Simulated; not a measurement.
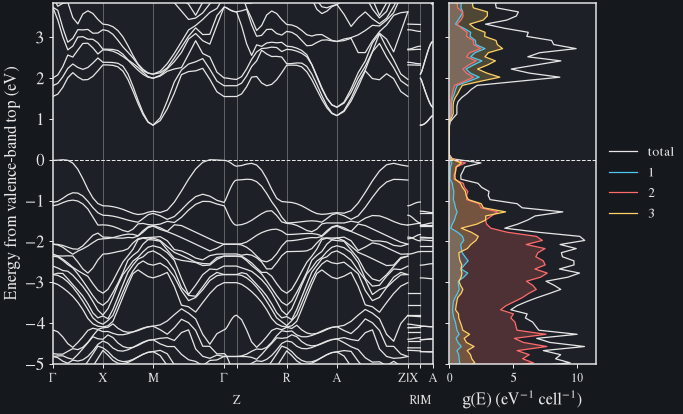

Band structure and density of states. Energies are counted from the top of the valence band. The partial curves are projected on Löwdin-orthogonalised atomic shells.

Structure: Sn2PbO3, space group P4mm (No. 99), 12 atoms in the cell.

Level of theory: DFT PBE, scalar-relativistic, plane waves, PAW, no spin polarisation, 8×8×2 k mesh, 420 eV cutoff.

Assign each number in the legend. The candidates: O, Pb, Sn.

1 is Pb; 2 is O; 3 is Sn.

What does the band structure say about the gap?

The bands leave a gap. The gap along this path is 0.85 eV and indirect, from the valence-band top between M and Γ to the conduction-band bottom at M; the smallest direct gap is 1.56 eV, at Γ.

The structure is an invented one, so it need not be a known or stable phase. Spin-orbit coupling is left out, which matters for Pb.

Timing: the PBE single point behind this (12 atoms in its input) took 5.5 min of wall time on one thread of Intel Xeon Platinum 8259CL (Skylake/Cascade Lake), with a peak memory of 1.4 GiB. The host was shared, so the time is rough. The program was a development build.
